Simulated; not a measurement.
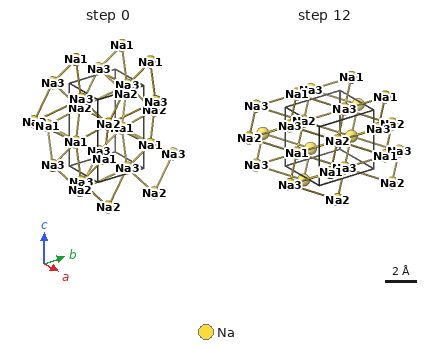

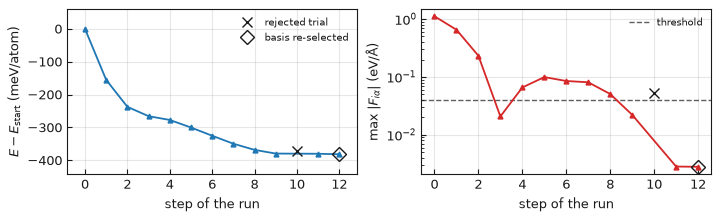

First and last geometry of a relaxation of solid Na (built on the trigonal selenium_152 type) (coarse preliminary run), with the history of the run. The picture is a ball-and-stick view of the cell of the calculation, seen slightly off an axis.

Case: trigonal selenium type (P3_121, No. 152).

These are results of DFT r2SCAN, scalar-relativistic, plane waves, PAW, not measurements. Set-up: plane-wave cutoff 500 eV; k-point mesh 6 × 6 × 4; occupations gaussian; smearing width 0.1 eV; no spin polarisation; cell and atoms relaxed; force threshold 0.04 eV/Å; at most 70 steps.

### Read the history and describe the run.

It converged. Over 10 accepted moves (12 points after the start) the energy falls by 382 meV per atom. Largest force component: 1.1 eV/Å at the start, 0.0028 eV/Å at the end. Pressure: 1.44 GPa at the start and 0.02 GPa at the end. The line search rejected the trial step at point 10 of the run. At 1 point the geometry stayed and the basis and grid were re-selected for the new cell (energy shift of 1.5 meV per atom at most each time). The largest moves relative to the cell, 0.62 Å, are those of Na1, Na2 and Na3. Na2 goes along +b. Cell: a = b 4.864 → 5.778 Å (+18.8 %), c 5.518 → 3.921 Å (−28.9 %). Volume +0.3 %. Among the contacts that change: Na1–Na2 2.644 → 3.580 Å, Na1–Na2 (another image) 3.827 → 3.585 Å. Bond angles that change, for instance: Na2–Na1–Na3 103.1° → 72.5°, Na2–Na1–Na2 78.9° → 107.4°, Na2–Na1–Na3 99.0° → 72.6°. The space group (tolerance 0.01 Å) goes from P3_121 (No. 152) to R-3m (No. 166). The run took about 3 core-minutes on a shared host.
